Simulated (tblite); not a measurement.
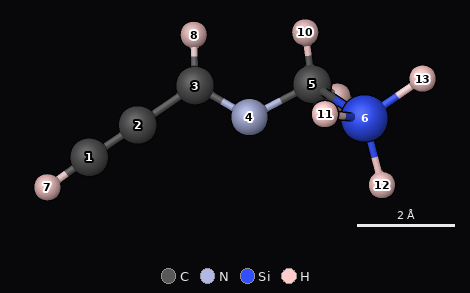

The starting structure (ball-and-stick view, seen at a tilt; atoms are numbered from 1 in the order of the input).

Geometry relaxation, with input and output: C$_{4}$H$_{7}$NSi

- system: C$_{4}$H$_{7}$NSi
- method: GFN2-xTB geometry optimisation, gas phase (tblite 0.8.0)

It belongs to a series of runs on one base structure; here: constitutional isomer.

**Input file**
```
{"job": {"kind": "relax", "xc": "GFN2-xTB", "basis": "xTB"}, "charge": 0, "multiplicity": 1}
C      3.599800    -0.091300    -0.618000
C      2.511400    -0.415000    -0.195000
C      1.220500    -0.805000     0.325000
N      0.200000    -0.255800    -0.291800
C     -1.179700    -0.545400     0.112400
Si    -2.121700     1.083000     0.000400
H      4.544300     0.204100    -1.021700
H      1.096400    -1.483000     1.151500
H     -1.682500    -1.224300    -0.606100
H     -1.185800    -0.988800     1.104000
H     -1.292400     2.060200     0.732200
H     -2.294400     1.492000    -1.383100
H     -3.420300     0.970000     0.672400
```

The first line tells a small driver script what to run in tblite; the rest is the geometry in Å.

Run on 1 CPU thread, shared host.

Run as:
```bash
OMP_NUM_THREADS=1 python <driver script> task.json out
```

**What the program printed**
```
step      E/eV     max force
  0    -453.50071    3.590
  1    -453.62862    2.197
  2    -453.68147    0.641
  3    -453.71029    0.792
  4    -453.72095    2.231
  5    -453.74873    0.331
  6    -453.75266    0.197
  7    -453.75818    0.296
  8    -453.76321    0.336
  9    -453.76842    0.235
 10    -453.77150    0.151
 11    -453.77383    0.176
 12    -453.77654    0.222
 13    -453.78043    0.286
 14    -453.78493    0.298
 15    -453.78946    0.255
 16    -453.79384    0.226
 17    -453.79820    0.238
 18    -453.80200    0.210
 19    -453.80464    0.127
 20    -453.80633    0.125
 21    -453.80820    0.196
 22    -453.81136    0.272
 23    -453.81530    0.272
 24    -453.81851    0.142
 25    -453.82052    0.105
 26    -453.82232    0.181
 27    -453.82440    0.196
 28    -453.82700    0.257
 29    -453.82969    0.150
 30    -453.83178    0.177
 31    -453.83282    0.183
 32    -453.83417    0.140
 33    -453.83531    0.095
 34    -453.83602    0.056
 35    -453.83635    0.054
 36    -453.83663    0.111
 37    -453.83695    0.070
 38    -453.83733    0.038
 39    -453.83757    0.048
 40    -453.83778    0.051
 41    -453.83802    0.041
 42    -453.83821    0.036
 43    -453.83839    0.035
 44    -453.83858    0.044
 45    -453.83878    0.042
 46    -453.83897    0.031
 47    -453.83915    0.035
 48    -453.83937    0.048
 49    -453.83963    0.051
 50    -453.83987    0.035
 51    -453.84001    0.027
 52    -453.84008    0.023
 53    -453.84016    0.033
 54    -453.84025    0.035
 55    -453.84035    0.023
 56    -453.84042    0.022
 57    -453.84047    0.022
 58    -453.84052    0.021
 59    -453.84058    0.024
 60    -453.84063    0.021
 61    -453.84066    0.014
 62    -453.84068    0.017
 63    -453.84071    0.019
 64    -453.84075    0.027
 65    -453.84081    0.030
 66    -453.84086    0.018
 67    -453.84090    0.018
 68    -453.84095    0.019
 69    -453.84101    0.035
 70    -453.84110    0.043
 71    -453.84119    0.035
 72    -453.84128    0.028
 73    -453.84140    0.038
 74    -453.84157    0.055
 75    -453.84178    0.060
 76    -453.84195    0.033
 77    -453.84203    0.018
 78    -453.84209    0.027
 79    -453.84216    0.041
 80    -453.84225    0.043
 81    -453.84231    0.025
 82    -453.84234    0.008
```

**Trajectory as extended XYZ (Å, eV, eV/Å), 8 of the 83 frames kept, from step=0 to step=82**
```
13
Properties=species:S:1:pos:R:3:forces:R:3 step=0 energy=-453.50071
C     3.5998   -0.0913   -0.6180   -0.5080  -0.1500   0.1580
C     2.5114   -0.4150   -0.1950    0.0780  -0.2630   0.3880
C     1.2205   -0.8050    0.3250   -1.5470   2.1670  -2.4080
N     0.2000   -0.2558   -0.2918    0.7600  -1.5700   1.0280
C    -1.1797   -0.5454    0.1124    1.2170  -0.1640  -0.4950
Si   -2.1217    1.0830    0.0004    0.1130   0.8540   0.4220
H     4.5443    0.2041   -1.0217   -0.6320  -0.1960   0.2760
H     1.0964   -1.4830    1.1515    0.2990  -0.2760   0.3650
H    -1.6825   -1.2243   -0.6061    0.6490   0.0860   0.3060
H    -1.1858   -0.9888    1.1040   -0.2310  -0.3340   0.2290
H    -1.2924    2.0602    0.7322   -0.1840  -0.0360  -0.1090
H    -2.2944    1.4920   -1.3831   -0.0060  -0.0240  -0.1250
H    -3.4203    0.9700    0.6724   -0.0090  -0.0930  -0.0360
13
Properties=species:S:1:pos:R:3:forces:R:3 step=12 energy=-453.77654
C     3.5496   -0.1069   -0.6090    0.1330   0.0190  -0.0410
C     2.4614   -0.4217   -0.2136   -0.0500  -0.0200   0.0810
C     1.1727   -0.7485    0.2603   -0.0850   0.1510  -0.1370
N     0.1567   -0.3060   -0.3474    0.1850  -0.1100  -0.0530
C    -1.1544   -0.5662    0.1108   -0.0660   0.0900   0.0030
Si   -2.0749    1.1202    0.0400   -0.0650  -0.1510  -0.0640
H     4.5008    0.1628   -0.9598    0.0230  -0.0180   0.0030
H     1.1301   -1.3865    1.1569   -0.0240   0.0510   0.0530
H    -1.6122   -1.2493   -0.6097   -0.1130   0.0450   0.0300
H    -1.1789   -1.0466    1.1013   -0.0310  -0.0670   0.0200
H    -1.3024    2.1339    0.7498    0.0340   0.0040   0.0390
H    -2.2658    1.4802   -1.3630    0.0650   0.0130   0.0090
H    -3.3872    0.9351    0.6658   -0.0050  -0.0060   0.0550
13
Properties=species:S:1:pos:R:3:forces:R:3 step=23 energy=-453.81530
C     3.5703   -0.1349   -0.5903    0.0990   0.0230  -0.0490
C     2.4428   -0.3756   -0.2572   -0.0710  -0.0520   0.0170
C     1.1476   -0.6668    0.2154   -0.1780   0.1420  -0.1480
N     0.1149   -0.4141   -0.4718    0.1670  -0.0180   0.0040
C    -1.1729   -0.6166    0.0659   -0.0480   0.0800   0.0200
Si   -2.0520    1.0983    0.0719   -0.0070  -0.1790  -0.0740
H     4.5452    0.0855   -0.9056    0.0480   0.0030  -0.0170
H     1.1118   -1.1047    1.2232   -0.0390  -0.0200   0.1160
H    -1.7431   -1.2491   -0.6223    0.0810  -0.0120   0.0710
H    -1.1480   -1.0944    1.0586   -0.0970  -0.0320   0.0120
H    -1.2984    2.1049    0.8100    0.0930  -0.0150   0.0740
H    -2.1695    1.4823   -1.3310   -0.0510   0.0530   0.0130
H    -3.3531    0.8858    0.7155    0.0030   0.0270  -0.0370
13
Properties=species:S:1:pos:R:3:forces:R:3 step=35 energy=-453.83635
C     3.5773   -0.1604   -0.5957   -0.0210  -0.0050   0.0140
C     2.4320   -0.3487   -0.2840    0.0050   0.0250   0.0070
C     1.1251   -0.5719    0.1975    0.0030  -0.0120   0.0320
N     0.0981   -0.4888   -0.5333   -0.0190   0.0090  -0.0090
C    -1.1872   -0.6584    0.0291    0.0070  -0.0010  -0.0030
Si   -2.0342    1.0651    0.0734   -0.0010   0.0010   0.0080
H     4.5731    0.0081   -0.8808   -0.0130  -0.0080  -0.0370
H     1.0762   -0.8260    1.2707    0.0000  -0.0030   0.0210
H    -1.7673   -1.3083   -0.6292    0.0210   0.0010  -0.0110
H    -1.1666   -1.1090    1.0359    0.0020   0.0110  -0.0090
H    -1.2160    1.9634    0.8945   -0.0190  -0.0280  -0.0420
H    -2.1680    1.5571   -1.2950    0.0260   0.0070   0.0410
H    -3.3470    0.8785    0.6992    0.0100   0.0030  -0.0130
13
Properties=species:S:1:pos:R:3:forces:R:3 step=47 energy=-453.83915
C     3.5682   -0.1592   -0.6015   -0.0140   0.0000  -0.0150
C     2.4299   -0.3352   -0.2586   -0.0070   0.0000  -0.0050
C     1.1238   -0.5633    0.2245    0.0070  -0.0150  -0.0010
N     0.1042   -0.4790   -0.5176    0.0280   0.0140   0.0070
C    -1.1873   -0.6612    0.0255    0.0300  -0.0160   0.0010
Si   -2.0356    1.0617    0.0693    0.0160  -0.0260   0.0000
H     4.5537   -0.0002   -0.9267   -0.0200  -0.0020   0.0060
H     1.0694   -0.8305    1.2946   -0.0060   0.0150  -0.0030
H    -1.7481   -1.3186   -0.6417   -0.0080   0.0290  -0.0180
H    -1.1719   -1.1159    1.0296   -0.0220   0.0050   0.0260
H    -1.2097    1.9499    0.8895   -0.0110  -0.0010   0.0110
H    -2.1489    1.5762   -1.2910    0.0040  -0.0110   0.0010
H    -3.3519    0.8757    0.6863    0.0040   0.0070  -0.0110
13
Properties=species:S:1:pos:R:3:forces:R:3 step=59 energy=-453.84058
C     3.5567   -0.1609   -0.6207    0.0070   0.0000   0.0030
C     2.4281   -0.3300   -0.2453   -0.0050  -0.0070  -0.0020
C     1.1244   -0.5514    0.2457    0.0010   0.0020  -0.0010
N     0.1115   -0.4910   -0.5072   -0.0180   0.0030  -0.0030
C    -1.1855   -0.6685    0.0219    0.0010  -0.0070   0.0040
Si   -2.0265    1.0571    0.0719    0.0100  -0.0210  -0.0070
H     4.5383   -0.0098   -0.9593    0.0020   0.0050  -0.0050
H     1.0635   -0.7866    1.3220    0.0070  -0.0020   0.0040
H    -1.7448   -1.3099   -0.6623    0.0000   0.0030   0.0140
H    -1.1900   -1.1299    1.0236    0.0000   0.0020  -0.0090
H    -1.2111    1.9330    0.9148   -0.0050   0.0080   0.0090
H    -2.1160    1.5763   -1.2878    0.0050   0.0100  -0.0040
H    -3.3530    0.8720    0.6649   -0.0050   0.0040  -0.0050
13
Properties=species:S:1:pos:R:3:forces:R:3 step=70 energy=-453.84110
C     3.5546   -0.1600   -0.6274    0.0050   0.0070  -0.0080
C     2.4273   -0.3333   -0.2498    0.0010  -0.0070   0.0110
C     1.1267   -0.5551    0.2498    0.0100   0.0050   0.0090
N     0.1120   -0.5012   -0.5007   -0.0400   0.0110  -0.0130
C    -1.1858   -0.6728    0.0284   -0.0090   0.0010   0.0010
Si   -2.0237    1.0563    0.0692    0.0070  -0.0180   0.0080
H     4.5318   -0.0013   -0.9749    0.0020  -0.0020   0.0020
H     1.0720   -0.7804    1.3287   -0.0010  -0.0050  -0.0040
H    -1.7473   -1.3131   -0.6548    0.0020   0.0000   0.0040
H    -1.1944   -1.1344    1.0300    0.0040   0.0240  -0.0070
H    -1.2277    1.9272    0.9357    0.0060   0.0020   0.0050
H    -2.0865    1.5899   -1.2869    0.0120  -0.0070   0.0010
H    -3.3634    0.8785    0.6351    0.0010  -0.0100  -0.0090
13
Properties=species:S:1:pos:R:3:forces:R:3 step=82 energy=-453.84234
C     3.5411   -0.1494   -0.6518    0.0010  -0.0040   0.0010
C     2.4209   -0.3372   -0.2603    0.0040   0.0040   0.0030
C     1.1253   -0.5618    0.2506    0.0000   0.0030   0.0000
N     0.1038   -0.5101   -0.4914   -0.0020   0.0020  -0.0010
C    -1.1892   -0.6756    0.0493   -0.0010  -0.0020  -0.0010
Si   -2.0161    1.0570    0.0663    0.0020  -0.0040   0.0060
H     4.5148    0.0155   -1.0065    0.0020  -0.0010  -0.0020
H     1.0799   -0.7851    1.3304   -0.0020   0.0000  -0.0050
H    -1.7563   -1.3258   -0.6193    0.0010  -0.0040  -0.0020
H    -1.1909   -1.1186    1.0589    0.0020   0.0010  -0.0010
H    -1.2675    1.9051    0.9963   -0.0020   0.0030   0.0030
H    -1.9807    1.6123   -1.2816   -0.0010  -0.0040   0.0000
H    -3.3895    0.8743    0.5414   -0.0040   0.0070  -0.0020
```

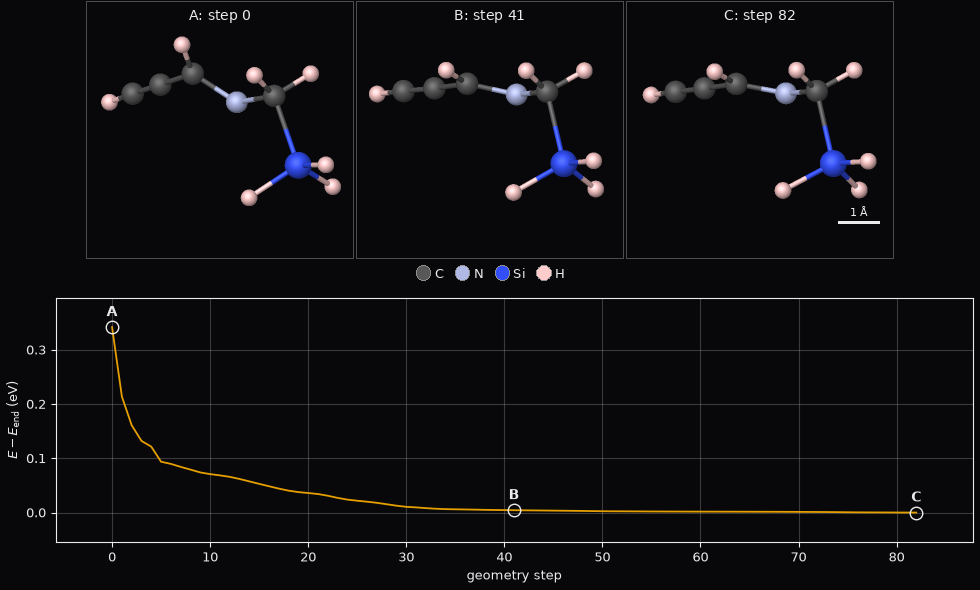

Frames of the relaxation (ball-and-stick view, seen at a tilt) above the curves, on which the letters mark them (steps are counted from 0).

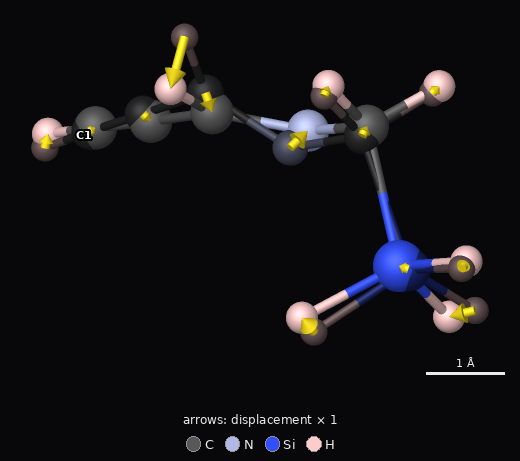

Start (faint) and end (solid) with the displacements as yellow arrows, at true length (ball-and-stick view, seen at a tilt). The two geometries are laid on each other by the best rigid fit. Over 82 geometry steps the energy falls by 0.342 eV. Largest force component: 2.4 eV/Å at the start, 0.007 eV/Å at the end. The largest move after the best rigid fit is that of H8, 0.71 Å. By element the largest moves are H 0.71 Å, N 0.34 Å, C 0.27 Å, Si 0.13 Å. Among the contacts that change: N4–C5 1.467 → 1.411 Å, C3–N4 1.313 → 1.264 Å, C5–Si6 1.885 → 1.920 Å, C2–C3 1.445 → 1.411 Å. Among the angles that change: C2–C3–H8 123.3° → 115.1°, C2–C3–N4 114.4° → 121.6°, N4–C5–H10 109.7° → 113.5°. (Atoms are counted from 1 in the order of the input.)

**Results in brief**

- outcome: converged
- total energy: −453.8423 eV
- wall time: 0.69 s
- peak memory: 0.18 GiB

Hardware: one thread of Arm Neoverse N1. The machine was shared with other jobs.
